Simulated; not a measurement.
Geometry relaxation of Ti3Al5N8 (part 1 of 2)

System: Ti3Al5N8 (16 atoms in the cell).
Method: DFT PBEsol, scalar-relativistic, plane waves, PAW, no spin polarisation.

The structure was built on a prototype by a generator; it need not be a known phase.

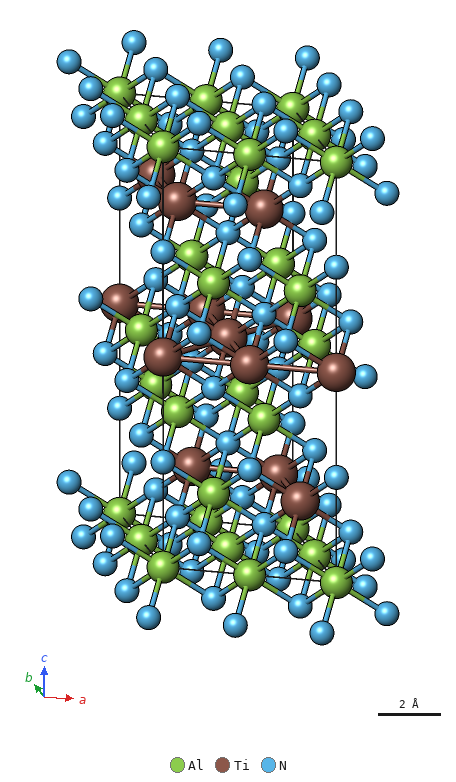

Fig. 1: The starting structure (ball-and-stick view of the cell 3 times as large as that of the calculation, set on its symmetry axes, seen slightly off an axis; bonded neighbours outside the cell are drawn too).

Summary:

- outcome: converged
- space group (tolerance 0.01 Å): R-3m (166)
- electrons treated: 91
- free energy: −13095.2550 eV
- Fermi energy: 14.741 eV
- gap on the k-point mesh: none (metallic)
- pressure: −0.09 GPa
- final volume: 139.74 Å³
- largest force (length of the vector) at the end: 0.011 eV/Å
- final cell: a = 5.791 Å, b = 5.791 Å, c = 5.859 Å, α = 60.39°, β = 60.39°, γ = 60.00°
- hardware: 4 threads of Arm Neoverse V1, 24 GiB of memory available, shared host
- wall time: 14 s (CPU time 52 s)
- peak memory: 0.59 GiB

Remarks:

The cell holds an odd number of electrons but the run has no spin polarisation, so it comes out as a metal.

The input:
```yaml
crystal:
  lattice:
    - [-4.1323975, -4.1323975, 0.0]
    - [0.0, -4.1323975, 4.1323975]
    - [-4.1323975, 0.0, 4.1323975]
  atoms:
    - { symbol: Al, position: [0.5, 0.0, 0.0] }
    - { symbol: Al, position: [0.0, 0.0, 0.0] }
    - { symbol: Al, position: [0.5, 0.5, 0.0] }
    - { symbol: Al, position: [0.0, 0.5, 0.0] }
    - { symbol: Al, position: [0.5, 0.0, 0.5] }
    - { symbol: Ti, position: [0.0, 0.0, 0.5] }
    - { symbol: Ti, position: [0.5, 0.5, 0.5] }
    - { symbol: Ti, position: [0.0, 0.5, 0.5] }
    - { symbol: "N", position: [0.75, 0.25, 0.25] }
    - { symbol: "N", position: [0.25, 0.25, 0.25] }
    - { symbol: "N", position: [0.75, 0.75, 0.25] }
    - { symbol: "N", position: [0.25, 0.75, 0.25] }
    - { symbol: "N", position: [0.75, 0.25, 0.75] }
    - { symbol: "N", position: [0.25, 0.25, 0.75] }
    - { symbol: "N", position: [0.75, 0.75, 0.75] }
    - { symbol: "N", position: [0.25, 0.75, 0.75] }
basis:
  ecutwfc: 420
kpoints:
  mp_grid: { grid: [4, 4, 4] }
hamiltonian:
  xc: pbesol
scf:
  occupations: { method: gaussian, width: 0.1 }
output:
  forces: true
  stress: true
  eigenvalues: true
relax:
  adjacent_minimum: "off"
  f_tol: 0.05
  max_steps: 80
  cell: { stress_tol: 0.5 }
```

Run as:
```bash
dft run input.yaml --threads 4 --pin off --max-ram 10240MiB --backend cpu --events-out ev --progress --plain --runs-dir out
```

Log:
```
Engine: dft, aarch64-unknown-linux-gnu
Pseudopotentials: kind: paw
Pseudopotential: Al, paw, valence charge 3, recommended cutoff 420 eV (normal), Al.paw
Pseudopotential: Ti, paw, valence charge 12, recommended cutoff 420 eV (normal), Ti.paw
Pseudopotential: N, paw, valence charge 5, recommended cutoff 420 eV (normal), N.paw
Functional definition: PBEsol
  exchange = pbesol_x
  correlation = pbesol_c
Crystal: 16 atoms, lattice volume = 141.135 Å³
Basis set: ecut = 420 eV, 2733 PW (Γ), exchange–correlation on 80×80×80 points (8 copies of the dense FFT grid, shifted against one another)
Bands: 62, of which v1, the nominal top of the filled ones, is band 46 counted from 1 (45 counted from 0)
Symmetry: 12 space group operations
Space group: R-3m (ITA 166), of the structure as read, at distance tolerance 5.2e-5 Å
k-points: 13 of 64
Non-local potential: Al, projectors of the file, l = 0: 2, l = 1: 2, l = 2: 1
Non-local potential: Ti, projectors of the file, l = 0: 3, l = 1: 2, l = 2: 3, l = 3: 1
Non-local potential: N, projectors of the file, l = 0: 2, l = 1: 2, l = 2: 1
PAW form: soft (Blöchl's): semilocal exchange-correlation on the pseudo side does not see the compensation charge
PAW frozen core: Al, regenerated for the run's functional, and the local potential with it (the file was generated under x = pbe(κ = 0.804, μ = 0.2195149727645171), c = pbe(β = 0.06672455060314922))
PAW frozen core: Ti, regenerated for the run's functional, and the local potential with it (the file was generated under x = pbe(κ = 0.804, μ = 0.2195149727645171), c = pbe(β = 0.06672455060314922))
PAW frozen core: N, regenerated for the run's functional, and the local potential with it (the file was generated under x = pbe(κ = 0.804, μ = 0.2195149727645171), c = pbe(β = 0.06672455060314922))
PAW one-centre angular grid: Al, 110 points (default); XC on 64 Gauss nodes
PAW one-centre angular grid: Ti, 590 points (default); XC on 64 Gauss nodes
PAW one-centre angular grid: N, 110 points (default); XC on 64 Gauss nodes
Initial density: superposition of atomic densities (neutral atoms: chi_scale 0, normalization atom), corrected by the library's trained network
Initial wavefunctions: pseudopotential atomic-orbital guess
Functional: x = pbesol(κ = 0.804, μ = 0.12345679012345678), c = pbesol(β = 0.046)
SCF iter   1: F=—  HF=-13094.751400 eV  |F-HF|=—  |Δ(HF+E_count)|=         —  Δρ=1.45e-2  dr2=2.41e-1  ethr=1.77e-3  ⟨swp⟩=7.1  Hψ=3611  notcnv=0  defer=10
preconditioner: auto → Kerker (q_TF=auto, 2.536 Å⁻¹)  [metal: Δε(μ)=0.094 eV  Ē_g=10.737 eV  σ=0.100 eV  W_gap=0.44  n_scr=50 (ndim 8)  ℏωp=25.6 eV  f_vac=0.000  D(μ)=3.21/eV (n_scr^D=14)]
SCF iter   2: F=—  HF=-13094.689216 eV  |F-HF|=—  |Δ(HF+E_count)|=   6.22e-2  Δρ=5.64e-3  dr2=3.86e-2  ethr=2.65e-4  ⟨swp⟩=3.0  Hψ=1413  notcnv=0  defer=98
SCF iter   3: F=—  HF=-13094.679825 eV  |F-HF|=—  |Δ(HF+E_count)|=   9.39e-3  Δρ=1.20e-3  dr2=2.12e-3  ethr=4.24e-5  ⟨swp⟩=2.0  Hψ=1104  notcnv=0  defer=98
SCF iter   4: F=—  HF=-13094.679446 eV  |F-HF|=—  |Δ(HF+E_count)|=   3.80e-4  Δρ=2.11e-4  dr2=1.15e-4  ethr=2.33e-6  ⟨swp⟩=2.4  Hψ=997  notcnv=0  defer=98
SCF iter   5: F=—  HF=-13094.679412 eV  |F-HF|=—  |Δ(HF+E_count)|=   3.36e-5  Δρ=5.89e-5  dr2=1.24e-5  ethr=1.26e-7  ⟨swp⟩=2.3  Hψ=1052  notcnv=0  defer=98
SCF iter   6: F=—  HF=-13094.679358 eV  |F-HF|=—  |Δ(HF+E_count)|=   5.45e-5  Δρ=1.86e-5  dr2=8.68e-7  ethr=1.36e-8  ⟨swp⟩=2.0  Hψ=1027  notcnv=0  defer=98
SCF iter   7: F=-13094.679357 eV  HF=-13094.679357 eV  |F-HF|=3.16e-8  |Δ(HF+E_count)|=   3.15e-7  Δρ=4.12e-6  dr2=4.40e-8  ethr=1.10e-10  ⟨swp⟩=12.8  Hψ=4071  notcnv=0
SCF 1 converged in 7 iterations: F = -13094.679357 eV  dr2 = 4.40e-8
  greatest PAW one-centre occupation: 0.999 electrons in one spin orbital (limit 2), on the Ti atom at site 7 (counted from 0), in its partial waves of l = 0
relax step   1: F+E_penalty+E_count = -13094.67935736 eV  Δ(F+E_penalty+E_count) = +0.000e0 eV  max|allowed force component| = 1.288e0 eV/Å  Δτ_max = 0.0000 Å  P = -0.750 GPa  Ω = 141.135 Å³  (7 SCF iters, dr2 threshold 1.00e-7 eV, accepted)
Crystal: 16 atoms, lattice volume = 140.864 Å³
Basis set: ecut = 420 eV, 2747 PW (Γ), exchange–correlation on 80×80×80 points (8 copies of the dense FFT grid, shifted against one another)
Initial density: handed on by an earlier stage of this run
Initial wavefunctions: those handed on with the density
iter 1 solved again at ethr=1.45e-4 eV; its pass at ethr=3.10e-3 eV (dr2=1.32e-1 eV) is discarded
SCF iter   1: F=—  HF=-13095.207436 eV  |F-HF|=—  |Δ(HF+E_count)|=         —  Δρ=7.16e-3  dr2=1.32e-1  ethr=1.45e-4  ⟨swp⟩=2.7  Hψ=4263  notcnv=0
preconditioner: auto → Kerker (q_TF=auto, 2.537 Å⁻¹)  [metal: Δε(μ)=0.031 eV  Ē_g=10.700 eV  σ=0.100 eV  W_gap=0.17  n_scr=44 (ndim 8)  ℏωp=25.6 eV  f_vac=0.000  D(μ)=3.43/eV (n_scr^D=14)]
SCF iter   2: F=—  HF=-13095.188678 eV  |F-HF|=—  |Δ(HF+E_count)|=   1.88e-2  Δρ=3.96e-3  dr2=5.12e-2  ethr=1.45e-4  ⟨swp⟩=1.0  Hψ=806  notcnv=0
SCF iter   3: F=—  HF=-13095.177259 eV  |F-HF|=—  |Δ(HF+E_count)|=   1.14e-2  Δρ=5.31e-4  dr2=1.20e-3  ethr=5.63e-5  ⟨swp⟩=2.0  Hψ=1096  notcnv=0
SCF iter   4: F=—  HF=-13095.176876 eV  |F-HF|=—  |Δ(HF+E_count)|=   3.83e-4  Δρ=1.54e-4  dr2=5.77e-5  ethr=1.32e-6  ⟨swp⟩=2.0  Hψ=1118  notcnv=0
SCF iter   5: F=—  HF=-13095.176857 eV  |F-HF|=—  |Δ(HF+E_count)|=   1.91e-5  Δρ=3.90e-5  dr2=2.85e-6  ethr=6.34e-8  ⟨swp⟩=2.0  Hψ=1124  notcnv=0
SCF iter   6: F=-13095.176856 eV  HF=-13095.176856 eV  |F-HF|=1.35e-7  |Δ(HF+E_count)|=   8.42e-7  Δρ=9.65e-6  dr2=1.88e-7  ethr=1.76e-9  ⟨swp⟩=10.7  Hψ=3828  notcnv=0
SCF 2 converged in 6 iterations: F = -13095.176856 eV  dr2 = 1.88e-7
relax step   2: F+E_penalty+E_count = -13095.17685621 eV  Δ(F+E_penalty+E_count) = -4.975e-1 eV  max|allowed force component| = 4.627e-1 eV/Å  Δτ_max = 0.0560 Å  P = -1.867 GPa  Ω = 140.864 Å³  energy of the carried Pulay correction = +8.798e-4 eV  (6 SCF iters, dr2 threshold 1.60e-6 eV, accepted)
Crystal: 16 atoms, lattice volume = 139.676 Å³
Basis set: ecut = 420 eV, 2735 PW (Γ), exchange–correlation on 80×80×80 points (8 copies of the dense FFT grid, shifted against one another)
iter 1 solved again at ethr=5.83e-5 eV; its pass at ethr=3.10e-3 eV (dr2=5.31e-2 eV) is discarded
SCF iter   1: F=—  HF=-13095.261017 eV  |F-HF|=—  |Δ(HF+E_count)|=         —  Δρ=4.58e-3  dr2=5.42e-2  ethr=5.83e-5  ⟨swp⟩=2.2  Hψ=3740  notcnv=0
preconditioner: auto → Resta (q_TF=auto, 2.540 Å⁻¹)  ε∞=6.8  [insulator: Δε(μ)=0.179 eV  Ē_g=10.647 eV  σ=0.100 eV  W_gap=0.55  n_scr=50 (ndim 8)  ℏωp=25.7 eV  f_vac=0.000  D(μ)=3.37/eV (n_scr^D=14)  ε∞_Penn≈6.8]
SCF iter   2: F=—  HF=-13095.252085 eV  |F-HF|=—  |Δ(HF+E_count)|=   8.93e-3  Δρ=2.26e-3  dr2=1.48e-2  ethr=5.83e-5  ⟨swp⟩=1.0  Hψ=806  notcnv=0
SCF iter   3: F=—  HF=-13095.248830 eV  |F-HF|=—  |Δ(HF+E_count)|=   3.26e-3  Δρ=1.82e-4  dr2=6.51e-5  ethr=1.63e-5  ⟨swp⟩=2.0  Hψ=1102  notcnv=0
SCF iter   4: F=—  HF=-13095.248731 eV  |F-HF|=—  |Δ(HF+E_count)|=   9.84e-5  Δρ=4.95e-5  dr2=3.06e-6  ethr=7.16e-8  ⟨swp⟩=2.0  Hψ=1145  notcnv=0
iter 5 did not close the SCF: its close was put off for the readings that it lacked (scf_convergence_deferred on its scf_iter line)
SCF iter   5: F=-13095.248730 eV  HF=-13095.248731 eV  |F-HF|=9.56e-8  |Δ(HF+E_count)|=   7.21e-7  Δρ=1.14e-5  dr2=1.74e-7  ethr=3.36e-9  ⟨swp⟩=2.1  Hψ=1165  notcnv=0
SCF iter   6: F=-13095.248731 eV  HF=-13095.248731 eV  |F-HF|=4.04e-9  |Δ(HF+E_count)|=   4.86e-8  Δρ=2.16e-6  dr2=6.30e-9  ethr=1.91e-10  ⟨swp⟩=5.9  Hψ=3198  notcnv=0
SCF 3 converged in 6 iterations: F = -13095.248731 eV  dr2 = 6.30e-9
relax step   3: F+E_penalty+E_count = -13095.24873051 eV  Δ(F+E_penalty+E_count) = -7.187e-2 eV  max|allowed force component| = 1.231e-1 eV/Å  Δτ_max = 0.0362 Å  P = +0.024 GPa  Ω = 139.676 Å³  energy of the carried Pulay correction = +4.754e-3 eV  (6 SCF iters, dr2 threshold 1.60e-6 eV, accepted)
Crystal: 16 atoms, lattice volume = 139.736 Å³
iter 1 solved again at ethr=2.55e-6 eV; its pass at ethr=3.10e-3 eV (dr2=2.32e-3 eV) is discarded
SCF iter   1: F=—  HF=-13095.259955 eV  |F-HF|=—  |Δ(HF+E_count)|=         —  Δρ=9.68e-4  dr2=2.46e-3  ethr=2.55e-6  ⟨swp⟩=2.1  Hψ=3577  notcnv=0
preconditioner: auto → Resta (q_TF=auto, 2.540 Å⁻¹)  ε∞=6.9  [insulator: Δε(μ)=0.179 eV  Ē_g=10.605 eV  σ=0.100 eV  W_gap=0.53  n_scr=44 (ndim 8)  ℏωp=25.7 eV  f_vac=0.000  D(μ)=3.37/eV (n_scr^D=14)  ε∞_Penn≈6.9]
SCF iter   2: F=—  HF=-13095.259524 eV  |F-HF|=—  |Δ(HF+E_count)|=   4.31e-4  Δρ=4.92e-4  dr2=6.80e-4  ethr=2.55e-6  ⟨swp⟩=1.0  Hψ=806  notcnv=0
SCF iter   3: F=—  HF=-13095.259270 eV  |F-HF|=—  |Δ(HF+E_count)|=   2.54e-4  Δρ=4.52e-5  dr2=5.72e-6  ethr=7.47e-7  ⟨swp⟩=2.0  Hψ=1119  notcnv=0
iter 4 did not close the SCF: its close was put off for the readings that it lacked (scf_convergence_deferred on its scf_iter line)
SCF iter   4: F=-13095.259269 eV  HF=-13095.259269 eV  |F-HF|=7.28e-8  |Δ(HF+E_count)|=   1.46e-6  Δρ=1.24e-5  dr2=1.50e-7  ethr=6.28e-9  ⟨swp⟩=2.0  Hψ=1134  notcnv=0
iter 5 did not close the SCF: its close was put off for the readings that it lacked (scf_convergence_deferred on its scf_iter line)
SCF iter   5: F=-13095.259269 eV  HF=-13095.259269 eV  |F-HF|=5.60e-9  |Δ(HF+E_count)|=   3.84e-8  Δρ=2.35e-6  dr2=9.29e-9  ethr=1.65e-10  ⟨swp⟩=2.0  Hψ=1241  notcnv=0
SCF iter   6: F=-13095.259269 eV  HF=-13095.259269 eV  |F-HF|=2.11e-10  |Δ(HF+E_count)|=   2.12e-9  Δρ=5.61e-7  dr2=3.69e-10  ethr=1.02e-11  ⟨swp⟩=4.6  Hψ=2705  notcnv=0
SCF 4 converged in 6 iterations: F = -13095.259269 eV  dr2 = 3.69e-10
  greatest PAW one-centre occupation: 0.999 electrons in one spin orbital (limit 2), on the Ti atom at site 6 (counted from 0), in its partial waves of l = 0
relax step   4: F+E_penalty+E_count = -13095.25926893 eV  Δ(F+E_penalty+E_count) = -1.054e-2 eV  max|allowed force component| = 7.048e-3 eV/Å  Δτ_max = 0.0063 Å  P = -0.052 GPa  Ω = 139.736 Å³  energy of the carried Pulay correction = +4.556e-3 eV  (6 SCF iters, dr2 threshold 1.60e-6 eV, accepted)
Initial wavefunctions: pseudopotential atomic-orbital guess (no wavefunctions were taken with the density)
iter 1 solved again at ethr=1.28e-7 eV; its pass at ethr=3.10e-3 eV (dr2=1.17e-4 eV) is discarded
SCF iter   1: F=—  HF=-13095.255119 eV  |F-HF|=—  |Δ(HF+E_count)|=         —  Δρ=1.03e-4  dr2=1.35e-6  ethr=1.28e-7  ⟨swp⟩=3.2  Hψ=5488  notcnv=0
preconditioner: auto → Resta (q_TF=auto, 2.540 Å⁻¹)  ε∞=6.9  [insulator: Δε(μ)=0.180 eV  Ē_g=10.614 eV  σ=0.100 eV  W_gap=0.53  n_scr=44 (ndim 8)  ℏωp=25.7 eV  f_vac=0.000  D(μ)=3.36/eV (n_scr^D=14)  ε∞_Penn≈6.9]
SCF iter   2: F=—  HF=-13095.255033 eV  |F-HF|=—  |Δ(HF+E_count)|=   8.56e-5  Δρ=5.31e-5  dr2=3.13e-7  ethr=1.48e-9  ⟨swp⟩=2.2  Hψ=1101  notcnv=0
iter 3 did not close the SCF: its close was put off for the readings that it lacked (scf_convergence_deferred on its scf_iter line)
SCF iter   3: F=-13095.255035 eV  HF=-13095.255035 eV  |F-HF|=1.23e-8  |Δ(HF+E_count)|=   1.62e-6  Δρ=4.97e-6  dr2=3.73e-9  ethr=3.44e-10  ⟨swp⟩=2.5  Hψ=1271  notcnv=0
iter 4 did not close the SCF: its close was put off for the readings that it lacked (scf_convergence_deferred on its scf_iter line)
SCF iter   4: F=-13095.255035 eV  HF=-13095.255035 eV  |F-HF|=5.82e-11  |Δ(HF+E_count)|=   1.28e-8  Δρ=4.61e-7  dr2=1.14e-10  ethr=4.10e-12  ⟨swp⟩=2.1  Hψ=1239  notcnv=0
iter 5 did not close the SCF: its close was put off for the readings that it lacked (scf_convergence_deferred on its scf_iter line)
SCF iter   5: F=-13095.255035 eV  HF=-13095.255035 eV  |F-HF|=1.82e-12  |Δ(HF+E_count)|=  7.09e-11  Δρ=8.63e-8  dr2=7.73e-12  ethr=1.00e-12  ⟨swp⟩=1.0  Hψ=806  notcnv=0
iter 6 did not close the SCF: its close was put off for the readings that it lacked (scf_convergence_deferred on its scf_iter line)
SCF iter   6: F=-13095.255035 eV  HF=-13095.255035 eV  |F-HF|=1.82e-12  |Δ(HF+E_count)|=  1.82e-12  Δρ=1.21e-8  dr2=2.00e-13  ethr=1.00e-12  ⟨swp⟩=1.0  Hψ=806  notcnv=0
SCF iter   7: F=-13095.255035 eV  HF=-13095.255035 eV  |F-HF|=3.64e-12  |Δ(HF+E_count)|=    0.00e0  Δρ=1.73e-9  dr2=3.18e-15  ethr=1.00e-12  ⟨swp⟩=3.5  Hψ=2101  notcnv=0
SCF 5 converged in 7 iterations: F = -13095.255035 eV  dr2 = 3.18e-15
relax step   5: F+E_penalty+E_count = -13095.25503482 eV  Δ(F+E_penalty+E_count) = +4.234e-3 eV  max|allowed force component| = 7.192e-3 eV/Å  Δτ_max = 0.0000 Å  P = -0.085 GPa  Ω = 139.736 Å³  stress off target by 1.03e-1 GPa  SCF on the basis re-selected at this cell (its energy is not comparable with the rows above)  (7 SCF iters)
```

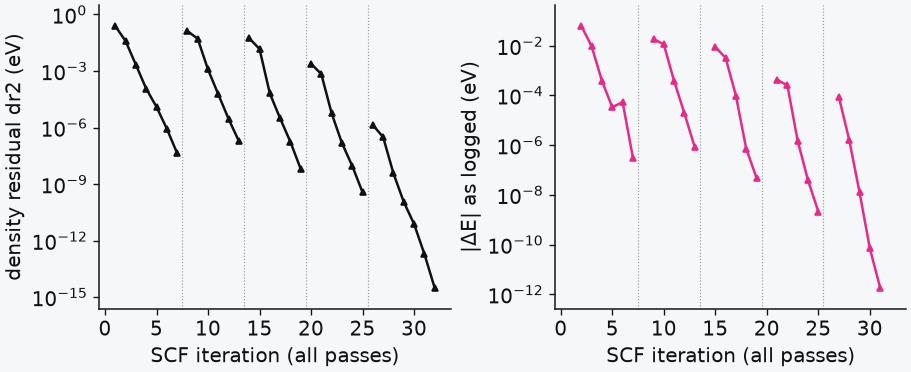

Fig. 2: Convergence of the self-consistent field: density residual dr2 and size of the energy change against the SCF iteration. The dotted lines part the SCF passes of the relaxation: geometry steps, rejected trials and re-solves on a re-selected basis. The 5 passes take 6 to 7 iterations each, 32 in all.

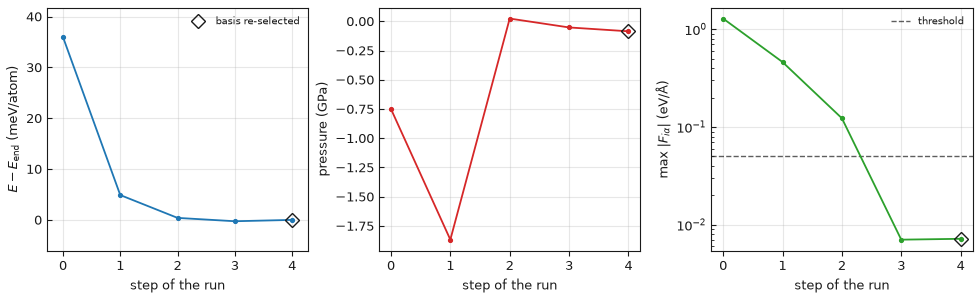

Fig. 3: Progress of the relaxation, step by step (the first geometry is step 0 here and step 1 in the log).
